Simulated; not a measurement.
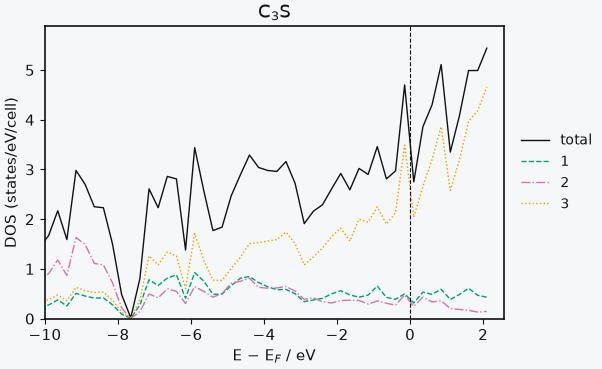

Density of states. Energies are counted from the Fermi level. The partial curves are projected on Löwdin-orthogonalised atomic shells.

The material is C₃S, space group P1, 8 atoms in the cell.

Method: DFT with r2SCAN, PAW plane waves, no spin polarisation, 4×4×4 k mesh.

**The numbered curves are projections. Which is which? The candidates: C 2p, C 2s, S 3p.**

1 is S 3p; 2 is C 2s; 3 is C 2p.

**What is the density of states at the Fermi level?**

It is a metal. The density of states at the Fermi level is about 3.7 per eV and cell (mean within 0.25 eV), or 0.47 per atom.

The structure was built from a prototype or by substitution, so it need not be a known phase. The atoms aren't at rest in this cell (largest force 2.1 eV/Å), so the relaxed material can differ.

The run behind this (8 atoms in its input) took 15 s of wall time on one thread (processor not recorded). The program was a development build.
